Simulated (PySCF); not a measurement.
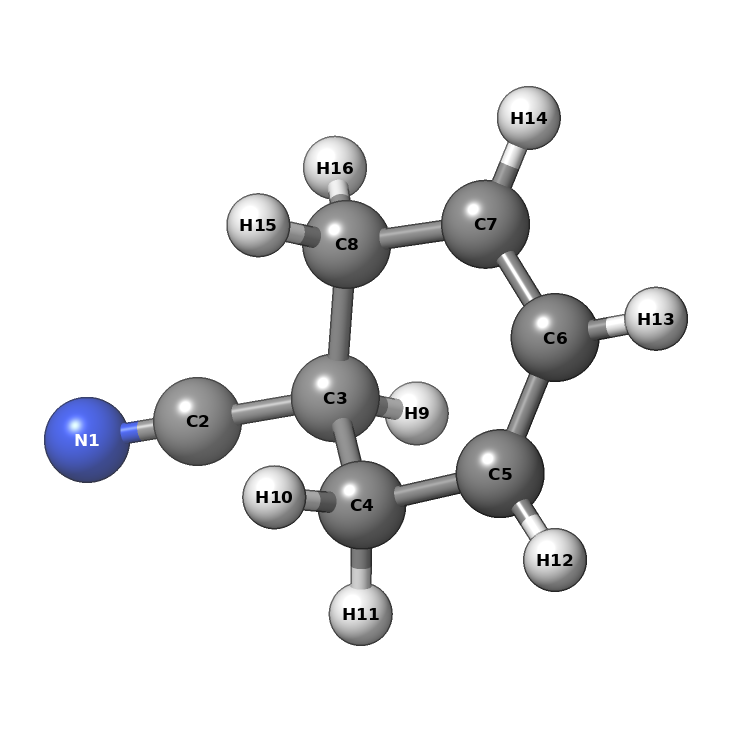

State: neutral, doublet. The geometry was computed by an optimisation with GFN2-xTB. No frequency run is at hand to confirm it as a minimum. Computed with UKS B3LYP, pcH-1 on C H N, non-relativistic (PySCF 2.14.0). Fermi-contact and spin-dipolar terms alone, no spin-orbit part.

### Which nucleus has the largest dipolar (anisotropic) hyperfine coupling?

13C at C5, C7: principal values −51.5, −49.7, 101.2 MHz.

List the isotropic and dipolar parts for the nuclei with the largest dipolar parts, one of each equivalent set.

| atom | isotope | a_iso (MHz) | dipolar part (MHz) |
| --- | --- | --- | --- |
| C5 | 13C | 55.8 | −51.5, −49.7, 101.2 |
| C6 | 13C | −46.3 | −27.9, 11.1, 16.8 |
| H12 | 1H | −41.7 | −24.8, −0.4, 25.2 |
| H13 | 1H | 11.3 | −5.0, −1.2, 6.2 |
| H11 | 1H | 22.4 | −3.2, −2.6, 5.8 |
| H10 | 1H | 81.7 | −3.3, −2.2, 5.5 |
| H9 | 1H | −2.7 | −2.6, −1.0, 3.6 |
| C3 | 13C | 6.3 | −2.7, −0.7, 3.4 |

The PySCF run behind this (16 atoms in its input) took 66 s on one thread of Arm Neoverse V2, with a peak memory of 0.97 GiB. The host was shared with other jobs, which can slow a run.
